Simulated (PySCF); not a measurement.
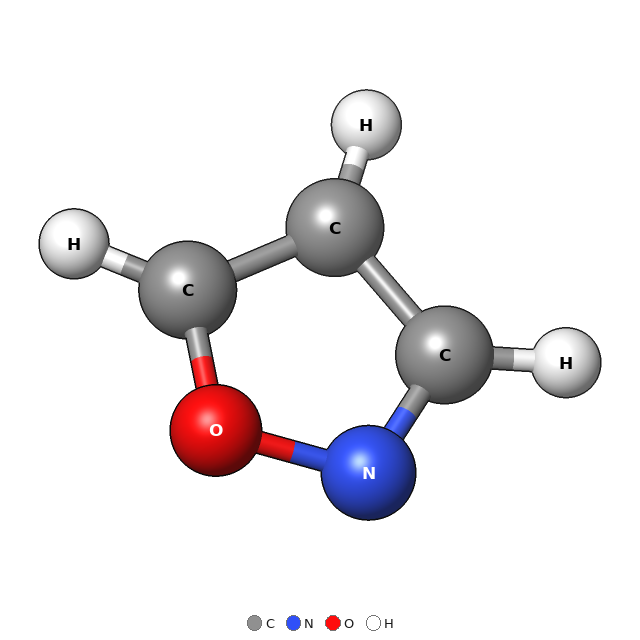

Geometry: a frame of a GFN2-xTB molecular-dynamics simulation, not a minimum. Properties computed with PBE0/def2-SVPD, gas phase (PySCF 2.14.0). Excitations: vertical, linear response.

Predict the main results.

The species is C₃H₃NO (`c1cnoc1`).
- dipole moment: 2.86 D
- HOMO energy (Kohn–Sham orbital): −7.74 eV
- LUMO energy (Kohn–Sham orbital): −0.70 eV
- HOMO–LUMO gap: 7.03 eV
- mean static polarisability: 41.3 bohr³
- lowest vertical singlet excitation: 6.01 eV
- its oscillator strength: 0.026
- brightest of the 5 lowest singlets: 6.53 eV
- its oscillator strength: 0.09

Run time: the TDDFT PBE0/def2-SVPD run behind this (8 atoms in its input) needed 13 s of wall time on one thread of Arm Neoverse N1, with a peak memory of 0.56 GiB. The host was shared with other jobs, which can slow a run.
